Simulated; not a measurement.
**CH2BCl (SMILES B[C]Cl) at 5 levels**

Wanted: a comparison of 5 runs (U-r2SCAN/STO-3G, U-wB97M-V/STO-3G, UBHLYP/STO-3G, UCAM-B3LYP/STO-3G, USVWN5/STO-3G) of CH2BCl. 

Program for the calculation: unnamed code.

85 further runs of the same task are left out: 9 that didn't finish, 76 set aside as unsound or not needed.

**1. The structure to begin with**

CH2BCl: 5 atoms, total charge 0, spin state triplet. As SMILES, `B[C]Cl`. The Cl3–C2 distance was set to 4.070 Å, away from the relaxed value. At this shape a bond of the SMILES string is far longer than usual.

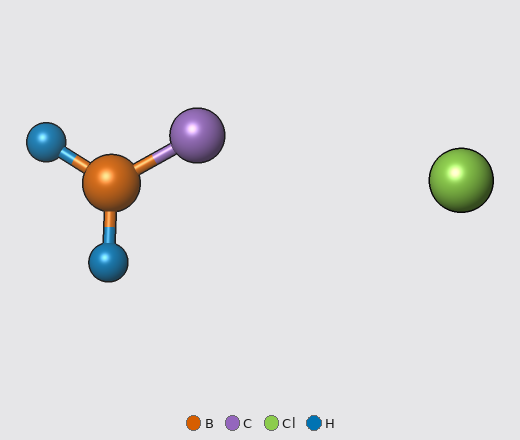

Viewed from a chosen angle; boron orange, carbon purple, chlorine green, hydrogen blue.

**2. A single-point energy at U-r2SCAN/STO-3G (run 1)**

input.yaml

```yaml
crystal:
  periodic: [false, false, false]
  atoms:
    - symbol: B
      position_ang: [1.888955, 1.435361, -1.924885]
    - symbol: C
      position_ang: [0.987335, 1.576871, -0.767635]
    - symbol: Cl
      position_ang: [-1.470630, -0.583120, 1.652980]
    - symbol: H
      position_ang: [2.050505, 0.380421, -2.422135]
    - symbol: H
      position_ang: [2.442935, 2.374431, -2.347795]
basis:
  gaussian:
    orbitals: STO-3G
magnetization:
  spin_polarized: true
  initial_magnetization: 2
hamiltonian:
  xc: r2scan
accuracy: high
```

Launch:

```console
dft run input.yaml --threads 1 --pin off --max-ram 2610MiB --events-out events.jsonl --progress --plain --runs-dir runs
```

The program printed:

```text
Warning: RAYON_NUM_THREADS=1 ignored (pool sized by the plan → 1); use --threads N
Functional definition: r2SCAN
  name "r2SCAN"
  parameter k0 = 0.174
  parameter k1 = 0.065
  parameter a1 = 4.9479
  exchange = r2scan_x(k0 = k0, k1 = k1, a1 = a1)
  correlation = r2scan_c
326 factors; integrals over basis functions are off by at most 1.2e-8 eV
mean field evaluation 1: about -14093.6345 eV, gradient 1.3e1 eV
mean field evaluation 2: about -13913.7001 eV, gradient 4.5e1 eV
mean field evaluation 4: about -13922.3238 eV, gradient 3.4e1 eV
mean field evaluation 8: about -14095.4691 eV, gradient 5.1e0 eV
mean field evaluation 16: about -14101.2787 eV, gradient 5.2e-3 eV
mean field evaluation 32: about -14094.6051 eV, gradient 1.0e1 eV
mean field evaluation 64: about -14101.2281 eV, gradient 8.8e-1 eV
mean field evaluation 96: about -14101.2621 eV, gradient 5.7e-2 eV
mean field evaluation 128: about -14101.1499 eV, gradient 7.2e-1 eV
mean field -14101.27880468 eV, -518.2124378821 hartree, gradient 9.5e-9 eV, S^2 2.292386; 10 other end points of the search recorded, 0 dependent functions left out
reference -14101.27880548 eV, -518.2124379113 hartree; 16, 14 occupied and 5, 7 virtual orbitals, 326 factors
Total energy: -14101.27880548 eV, -518.2124379113 hartree
```

Wall time 37 s (1 thread of Arm Neoverse V2, shared host); peak memory 0.23 GiB.

**3. A single-point energy at U-wB97M-V/STO-3G (run 2)**

molecule.yaml

```yaml
crystal:
  periodic: [false, false, false]
  atoms:
    - {symbol: B, position_ang: [1.888955, 1.435361, -1.924885]}
    - {symbol: C, position_ang: [0.987335, 1.576871, -0.767635]}
    - {symbol: Cl, position_ang: [-1.470630, -0.583120, 1.652980]}
    - {symbol: H, position_ang: [2.050505, 0.380421, -2.422135]}
    - {symbol: H, position_ang: [2.442935, 2.374431, -2.347795]}
basis:
  gaussian:
    orbitals: STO-3G
magnetization:
  spin_polarized: true
  initial_magnetization: 2
hamiltonian:
  xc: {name: wB97M-V}
accuracy: high
```

Launch:

```console
dft run molecule.yaml --threads 1 --pin off --max-ram 2610MiB --events-out events.jsonl --progress --plain --runs-dir runs
```

The program printed, cut to the lines that bear on the results:

```text
Warning: RAYON_NUM_THREADS=1 ignored (pool sized by the plan → 1); use --threads N
Functional definition: wB97M-V
  name "wB97M-V"
[...]
  gx(w, u) = 1 - cx + cx01*u + cx10*w
  gss(w, u) = css00 + css04*u^4 + css10*w + css20*w^2 + css43*w^4*u^3
  gos(w, u) = cos00 + cos10*w + (cos20 + cos21*u)*w^2 + (cos60 + cos61*u)*w^6
[...]
      + integral(e_c_pw_mod_opposite_spin*gos(b97_w_opposite, b97_u_opposite)) + vv10(b, c)
326 factors; integrals over basis functions are off by at most 1.2e-8 eV
159 factors; integrals over basis functions are off by at most 1.5e-9 eV
[...]
mean field -14103.40099378 eV, -518.2904268927 hartree, gradient 6.2e-8 eV, S^2 2.001363; 6 other end points of the search recorded, 0 dependent functions left out
reference -14103.40099639 eV, -518.2904269887 hartree; 16, 14 occupied and 5, 7 virtual orbitals, 326 factors
Total energy: -14103.40099639 eV, -518.2904269887 hartree
```

Wall time 43 s (1 thread of Arm Neoverse V2, shared host); peak memory 0.49 GiB.

Runs 3 to 4 aren't shown in full; the table further down has their settings and results.

**4. The energy at USVWN5/STO-3G (run 5)**

job.yaml

```yaml
basis:
  gaussian: {orbitals: STO-3G}
crystal:
  periodic: [false, false, false]
  atoms:
    - {symbol: B, position_ang: [1.888955, 1.435361, -1.924885]}
    - {symbol: C, position_ang: [0.987335, 1.576871, -0.767635]}
    - {symbol: Cl, position_ang: [-1.470630, -0.583120, 1.652980]}
    - {symbol: H, position_ang: [2.050505, 0.380421, -2.422135]}
    - {symbol: H, position_ang: [2.442935, 2.374431, -2.347795]}
hamiltonian: {xc: {name: SVWN5}}
total_charge: 0
accuracy: high
magnetization: {spin_polarized: true, initial_magnetization: 2}
```

Launch:

```console
dft run job.yaml --threads 1 --pin off --max-ram 2610MiB --events-out events.jsonl --progress --plain --runs-dir runs
```

The program printed:

```text
Warning: RAYON_NUM_THREADS=1 ignored (pool sized by the plan → 1); use --threads N
Functional definition: SVWN5
  name "SVWN5"
  exchange = slater_x
  correlation = vwn5_c
326 factors; integrals over basis functions are off by at most 1.2e-8 eV
mean field evaluation 1: about -14034.1712 eV, gradient 1.3e1 eV
mean field evaluation 2: about -13842.0903 eV, gradient 7.8e1 eV
mean field evaluation 4: about -14036.5237 eV, gradient 7.6e0 eV
mean field evaluation 8: about -14036.4727 eV, gradient 7.6e0 eV
mean field evaluation 16: about -14042.0095 eV, gradient 3.1e-2 eV
mean field evaluation 32: about -14041.1392 eV, gradient 7.1e0 eV
mean field evaluation 64: about -14042.0071 eV, gradient 2.2e-2 eV
mean field evaluation 96: about -14041.4799 eV, gradient 3.5e0 eV
mean field evaluation 128: about -14042.0014 eV, gradient 2.2e-3 eV
mean field -14042.00965863 eV, -516.0343369386 hartree, gradient 1.3e-8 eV, S^2 2.004538; 10 other end points of the search recorded, 0 dependent functions left out
reference -14042.00966063 eV, -516.0343370122 hartree; 16, 14 occupied and 5, 7 virtual orbitals, 326 factors
Total energy: -14042.00966063 eV, -516.0343370122 hartree
```

Wall time 4.5 s (1 thread of Arm Neoverse V2, shared host); peak memory 0.11 GiB.

**5. All runs side by side**

| run | level | energy (Eh) | ⟨S²⟩ | wall time |
| --- | --- | --- | --- | --- |
| 1 | U-r2SCAN/STO-3G | -518.212438 | 2.292 | 37 s |
| 2 | U-wB97M-V/STO-3G | -518.290427 | 2.001 | 43 s |
| 3 | UBHLYP/STO-3G | -518.257828 | 2.256 | 8.1 s |
| 4 | UCAM-B3LYP/STO-3G | -518.199313 | 2.201 | 5.1 s |
| 5 | USVWN5/STO-3G | -516.034337 | 2.005 | 4.5 s |

**6. Summary of results**

```
           quantity          value
run 5: total energy  -516.03434 Eh
        run 5: ⟨S²⟩          2.005
```

**Reading.** Totals of different functionals can't be ranked against each other. In runs 1, 2, 3, 4, 5 the basis is minimal, so the values are rough. Spin contamination of the reference: run 1 ⟨S²⟩ = 2.29, run 3 ⟨S²⟩ = 2.26, run 4 ⟨S²⟩ = 2.20. All runs together took 98 s, the longest 43 s.
